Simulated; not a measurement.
# C$_{4}$H$_{10}$W (W(CH)Me3): what the fields show

Input

```
crystal:
  periodic: [false, false, false]
  atoms:
    - {symbol: W, position_ang: [0.000198, 0.000396, 0.106529]}
    - {symbol: C, position_ang: [-0.003693, 0.007959, 1.869019]}
    - {symbol: H, position_ang: [-0.005728, 0.013704, 2.969894]}
    - {symbol: C, position_ang: [2.065527, -0.004113, -0.343792]}
    - {symbol: H, position_ang: [2.209578, -0.027665, -1.450920]}
    - {symbol: H, position_ang: [2.586632, -0.877499, 0.105600]}
    - {symbol: H, position_ang: [2.557558, 0.907864, 0.061808]}
    - {symbol: C, position_ang: [-1.029297, 1.787064, -0.358315]}
    - {symbol: H, position_ang: [-1.080058, 1.915039, -1.466505]}
    - {symbol: H, position_ang: [-0.535529, 2.679304, 0.084961]}
    - {symbol: H, position_ang: [-2.065474, 1.758197, 0.046582]}
    - {symbol: C, position_ang: [-1.033704, -1.787608, -0.343263]}
    - {symbol: H, position_ang: [-2.054213, -1.798533, 0.097984]}
    - {symbol: H, position_ang: [-0.494351, -2.668278, 0.070952]}
    - {symbol: H, position_ang: [-1.117436, -1.905822, -1.450514]}
basis:
  gaussian: {orbitals: def2-TZVP, initial_orbitals: start.molden}
hamiltonian: {xc: pbe0, dispersion: d4}
scf: {omitted_lower_state_checks: [starts]}
output: {forces: true, orbitals: {seedname: orbitals}}
```

Command:

```sh
dft run in.yaml --threads 4 --pin off --events-out ev --progress --plain --max-ram 4787MiB
```

Geometry: PBE-D4/def2-SVP; core potentials replace the inner electrons of W; not at a stationary point (largest force 1.2 eV/Å).

Level of theory: RKS PBE0-D4/def2-TZVP.

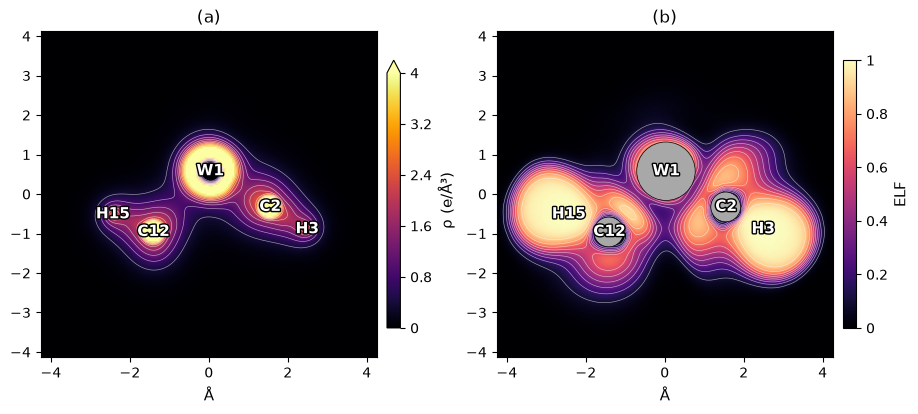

Figure 1. (a) electron density; (b) electron localisation function on the plane of atoms W1, C12 and H15. Grey discs cover the atomic cores in the ELF map.

Interpret the plot.

The plane passes through W, C and H nuclei.
C–W (1.76 Å): ρ is about 1.6 e/Å³ halfway; the ELF peaks at about 0.70 in the valence shell of C, 0.6 Å from its nucleus, and is about 0.40 at the midpoint.
C–H (1.10 Å): ρ is about 1.9 e/Å³ halfway; the ELF climbs to about 1 towards the hydrogen, as it does in any bond to H (a covalent bond by its length).

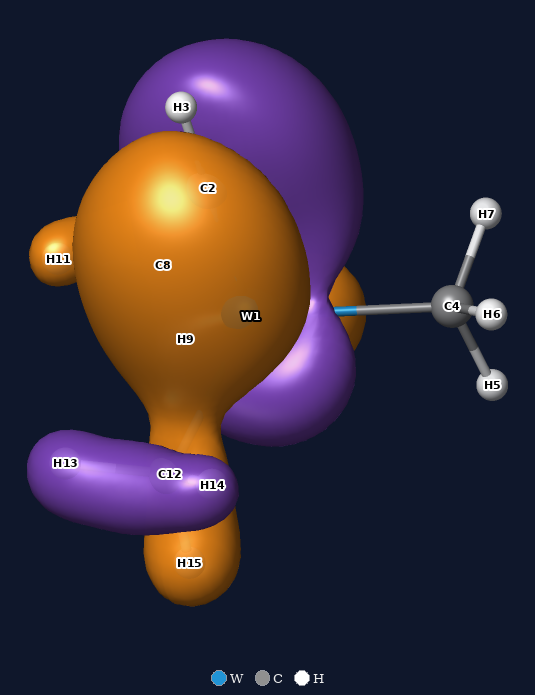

Figure 2. The HOMO at ±0.08 Å⁻³ᐟ² (orange and purple are the two phases), seen at an oblique angle.

Describe this orbital and give its energy.

By Hirshfeld shares it lies mainly on C2 (about 45 %) and W1 (about 40 %). It is one of a degenerate set, so its orientation is arbitrary. Its energy is −6.58 eV.

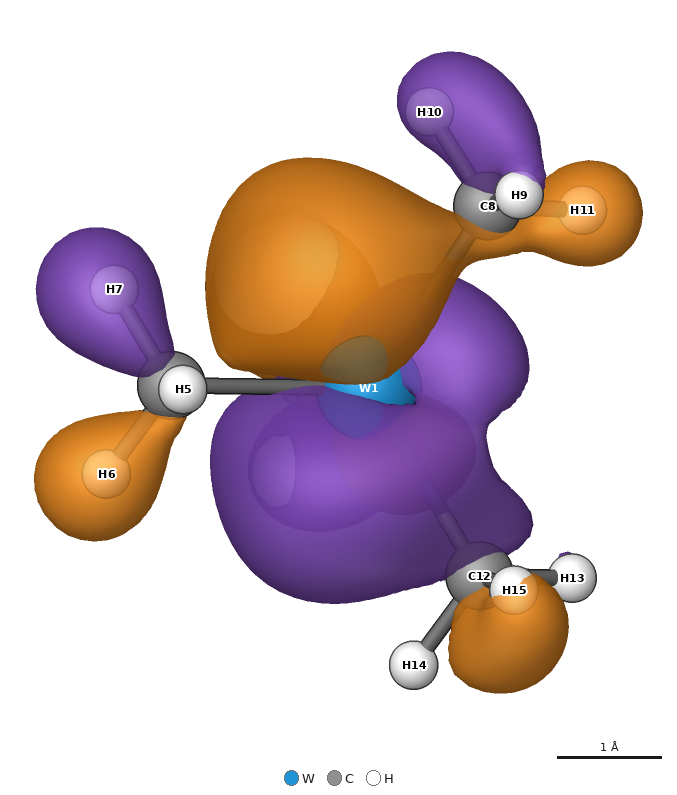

Figure 3. The LUMO at ±0.08 Å⁻³ᐟ² (orange and purple are the two phases), seen at a tilt.

What is the character of this orbital?

Its weight (Hirshfeld) is mainly on W1 (about 55 %), C2 (about 10 %), C4 (about 5 %), C8 (about 5 %) and C12 (about 5 %). It is one of a degenerate set, so its orientation is arbitrary. Its energy is −1.29 eV.

Run time: the PBE0-D4/def2-TZVP single point behind this (15 atoms in its input) took 4.8 s (wall time) on 4 threads of Arm Neoverse V2. The host was shared, and the program was a development build.
